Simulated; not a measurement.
# Ionisation potential and electron affinity of SiSO (1T monolayer (Janus)), part 2 of 2

How far do hybrids and GW move each band edge of SiSO (1T monolayer (Janus)) on an absolute scale?

Density functionals and G0W0, plane waves, PAW, Coulomb interaction cut off across the vacuum. Known limits of the many-body steps: not at the basis limit; coarse mesh for a sheet.

So far. Step 5 (PBE0, 6×6×1 mesh): The gap stands +1.84 eV against PBEsol. Step 6 (G0W0@PBEsol, 75 bands, 6×6×1 mesh): The gap on the mesh goes from 1.18 eV to 2.71 eV, a correction of +1.53 eV. Between the two edge states, bare exchange in place of the xc potential would open the gap by 6.97 eV, and correlation takes back 5.44 eV.

### Step 7. G0W0@PBEsol, 200 bands, 6×6×1 mesh

Level of this step: G0W0 on PBEsol, plane waves, PAW; PAW set soft_1.

Another rung: the empty bands reach about as high as the screening cutoff, so the two stay in balance.

input.yaml reads:

```yaml
crystal:
  lattice:
    - [2.9816107688, 0.0, 0.0]
    - [-1.4908053844, 2.58215067, 0.0]
    - [0.0, 0.0, 27.7]
  atoms:
    - { symbol: Si, position: [0.0, 0.0, 0.509127614] }
    - { symbol: O, position: [0.3333333333, 0.6666666667, 0.540403649] }
    - { symbol: S, position: [0.6666666667, 0.3333333333, 0.459596351] }
  periodic: [true, true, false]
kpoints:
  mp_grid: { grid: [6, 6, 1] }
hamiltonian:
  xc: pbesol
  pseudopotentials: { kind: paw, paw: { folder: soft_1 }, xc_functional: pbe }
scf:
  occupations: { method: fixed }
gw:
  n_empty_bands: 192
  ecut_chi: 54.0
  qp_bands: [v2, c2]
  qp_kpoints: band_edges
  screening: { model: contour_deformation }
```

On the command line:

```bash
dft run input.yaml --threads 4 --pin off --max-ram 17510MiB --backend cpu --events-out ev --progress --plain --runs-dir out
```

Numbers of over 12 decimals in the logs are rounded to 6 here.

The log of the run:

```text
[...]
Crystal: 3 atoms, lattice volume = 213.261 Å³
Basis set: ecut = 420 eV, 4077 PW (Γ)
Bands: 12, of which v1, the nominal top of the filled ones, is band 8 counted from 1 (7 counted from 0)
Symmetry: 6 space group operations
[...]
k-points: 7 of 36 (time reversal used)
[...]
1    10     -0.5948    -7.7760    -3.7469   -12.8309  0.7934     0.7155     0.7134  root
[...]
6     7     -8.4943   -23.2424     4.2380   -18.1862  0.7464    -9.3337    -9.3125  root
     6     8     -7.7042   -19.8732     2.7118   -16.4062  0.7649    -8.4729    -8.4594  root
     6     9     -1.9998   -10.5694    -3.7413   -15.8254  0.7786    -0.4493    -0.4851  root
     6    10      0.0908    -8.2280    -3.9765   -13.5716  0.7800     1.4707     1.4580  root
[key lines of the parts left out:]
SCF converged after 9 iterations
Free energy (F): -2068.401446 eV
Fermi energy:    -5.375410 eV
```

It took 28 s on 4 threads of Arm Neoverse V1, shared host; peak memory 1.3 GiB; 1.8 min of CPU time.

This step gave:

```
bands summed                                 : 200
plane waves in the screening matrix          : 183
G0W0 gap on the mesh                         : 2.828 eV
k of the valence top                         : 0, 0, 0
k of the conduction bottom                   : 0, 0, 0
starting gap on the mesh                     : 1.179 eV
least direct G0W0 gap on the computed points : 2.828 eV
```

Against the run with 6×6×1 mesh, 67 empty bands, screening to 27 eV, PAW set soft_1 files, the gap moves by +0.12 eV.

### Step 8. G0W0@PBEsol, 421 bands, 6×6×1 mesh

Changes to input.yaml since step 7:

```diff
@@ -17,5 +17,6 @@
   occupations: { method: fixed }
+  convergence: { dr2_threshold: 1.0e-10 }
 gw:
-  n_empty_bands: 192
-  ecut_chi: 54.0
+  n_empty_bands: 413
+  ecut_chi: 90.0
   qp_bands: [v2, c2]
```

The log of the run:

```text
[...]
Crystal: 3 atoms, lattice volume = 213.261 Å³
Basis set: ecut = 420 eV, 4077 PW (Γ)
Bands: 12, of which v1, the nominal top of the filled ones, is band 8 counted from 1 (7 counted from 0)
Symmetry: 6 space group operations
[...]
k-points: 7 of 36 (time reversal used)
[...]
3    10     -0.3625    -8.4951    -4.0544   -13.7863  0.7919     0.8510     0.8743  root ?
     6     7     -8.4943   -23.2424     4.0880   -18.1862  0.7416    -9.4939    -9.4624  root
     6     8     -7.7042   -19.8732     2.4802   -16.4062  0.7596    -8.7201    -8.6910  root
     6     9     -1.9997   -10.5694    -3.9307   -15.8254  0.7740    -0.6621    -0.6744  root
     6    10      0.0908    -8.2280    -4.2164   -13.5716  0.7780     1.2903     1.2181  root
[key lines of the parts left out:]
SCF converged after 11 iterations
Free energy (F): -2068.401446 eV
Fermi energy:    -5.375425 eV
```

Elapsed: 2.1 min, on 4 threads; peak memory 3 GiB; 8.3 min of CPU time.

This step gave:

```yaml
bands_summed: 421
plane_waves_in_the_screening_matrix: 391
g0w0_gap_on_the_mesh: 3.067 eV
k_of_the_valence_top: 0, 0, 0
k_of_the_conduction_bottom: 0, 0, 0
starting_gap_on_the_mesh: 1.179 eV
least_direct_g0w0_gap_on_the_computed_points: 3.067 eV
```

Against the run with 6×6×1 mesh, 192 empty bands, screening to 54 eV, PAW set soft_1 files, the gap moves by +0.24 eV.

### Step 9. G0W0@PBEsol, 767 bands, 6×6×1 mesh

Changes to input.yaml since step 8:

```diff
@@ -17,6 +17,5 @@
   occupations: { method: fixed }
-  convergence: { dr2_threshold: 1.0e-10 }
 gw:
-  n_empty_bands: 413
-  ecut_chi: 90.0
+  n_empty_bands: 759
+  ecut_chi: 135.0
   qp_bands: [v2, c2]
```

The log of the run:

```text
[...]
Crystal: 3 atoms, lattice volume = 213.261 Å³
Basis set: ecut = 420 eV, 4077 PW (Γ)
Bands: 12, of which v1, the nominal top of the filled ones, is band 8 counted from 1 (7 counted from 0)
Symmetry: 6 space group operations
[...]
k-points: 7 of 36 (time reversal used)
[...]
3    10     -0.3625    -8.4952    -4.2465   -13.7864  0.7913     0.7220     0.6822  root
     6     7     -8.4943   -23.2424     3.9458   -18.1862  0.7397    -9.6663    -9.6048  root
     6     8     -7.7042   -19.8732     2.3285   -16.4062  0.7576    -8.9188    -8.8427  root ?
     6     9     -1.9998   -10.5694    -4.1277   -15.8254  0.7724    -0.8135    -0.8714  root
     6    10      0.0908    -8.2280    -4.3064   -13.5716  0.7767     1.1665     1.1280  root
[key lines of the parts left out:]
SCF converged after 9 iterations
Free energy (F): -2068.401446 eV
Fermi energy:    -5.375410 eV
```

Run time: 8 min. Hardware: 4 threads; peak memory 6.8 GiB.

This step gave:

* bands summed: 767
* plane waves in the screening matrix: 743
* G0W0 gap on the mesh: 3.227 eV
* k of the valence top: 0, 0, 0
* k of the conduction bottom: 0, 0, 0
* starting gap on the mesh: 1.179 eV
* least direct G0W0 gap on the computed points: 3.227 eV

Against the run with 6×6×1 mesh, 413 empty bands, screening to 90 eV, PAW set soft_1 files, the gap moves by +0.16 eV.

### Step 10. Edges on one scale

Energies in eV below the vacuum level of the top face. Times are wall times on 4 threads of Arm Neoverse V1, shared host, good to a factor of about two.

```
                 level   mesh  ionisation potential  electron affinity  difference     time
                PBEsol  9×9×1                  5.59               4.40        1.19    3.8 s
                r2SCAN  9×9×1                  5.75               3.99        1.76    5.6 s
                 HSE06  6×6×1                  6.18               3.88        2.30     35 s
                  PBE0  6×6×1                  6.56               3.53        3.03     38 s
 G0W0@PBEsol, 75 bands  6×6×1                  5.77               3.06        2.71      8 s
G0W0@PBEsol, 200 bands  6×6×1                  6.10               3.27        2.83     28 s
G0W0@PBEsol, 421 bands  6×6×1                  6.42               3.36        3.07  2.1 min
G0W0@PBEsol, 767 bands  6×6×1                  6.64               3.41        3.23    8 min
```

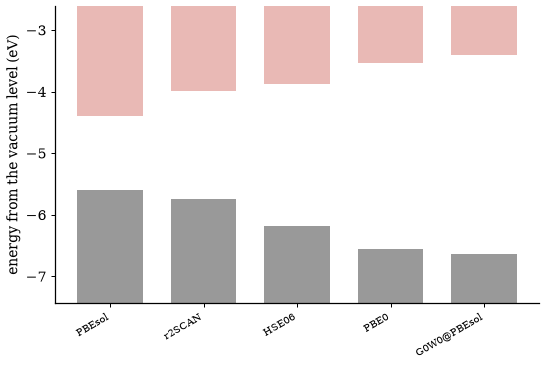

Valence (lower) and conduction (upper) bands against the vacuum level.

### Step 11. Results

| Quantity | Value |
| --- | --- |
| PBEsol | IP 5.59 eV, EA 4.40 eV |
| r2SCAN | IP 5.75 eV, EA 3.99 eV |
| HSE06 | IP 6.18 eV, EA 3.88 eV |
| PBE0 | IP 6.56 eV, EA 3.53 eV |
| G0W0@PBEsol, 767 bands (short of the band limit) | IP 6.64 eV, EA 3.41 eV |
| estimated G0W0 limit | IP 6.90 eV, EA 3.48 eV |
| known limits | not at the basis limit; coarse mesh for a sheet |

What this shows: From 75 to 767 bands the ionisation potential grows by +0.87 eV while the gap changes by +0.52 eV. A line in one over the bands estimates limits of 6.90 eV and 3.48 eV; the pair below gives 6.71 eV for the first, so the estimate is still climbing and is likely low. Against PBEsol, G0W0 at that limit moves the valence edge by −1.31 eV and the conduction edge by +0.92 eV. The sheet has a dipole: the vacuum levels of its two faces differ (by 0.41 eV in one of the runs), so the bottom face's values shift. Absolute G0W0 levels, the valence edge above all, usually converge more slowly with bands than the gap, and all values hold for this one mesh. The mesh in the plane is coarse for a sheet; gap and any exciton binding can still move on denser ones.

[Paths, hosts, dates, memory and timing lines, banners, echoed tables and standing remarks are left out of the program output.]

[Logs are printed without paths, hosts, clocks, repeated set-up lines and the standing remarks that a program may print on its own settings, such as how far it seeks lower states.]

[Runs of the session that timed out or met a known fault of the program may be left out.]

[Cells called generated may have been cut or substituted from an entry of the Crystallography Open Database or the Materials Project.]

[Hosts, paths, dates, database ids (printed as entryN), source tags and the programs' standing remarks are cut or masked in the printed files.]
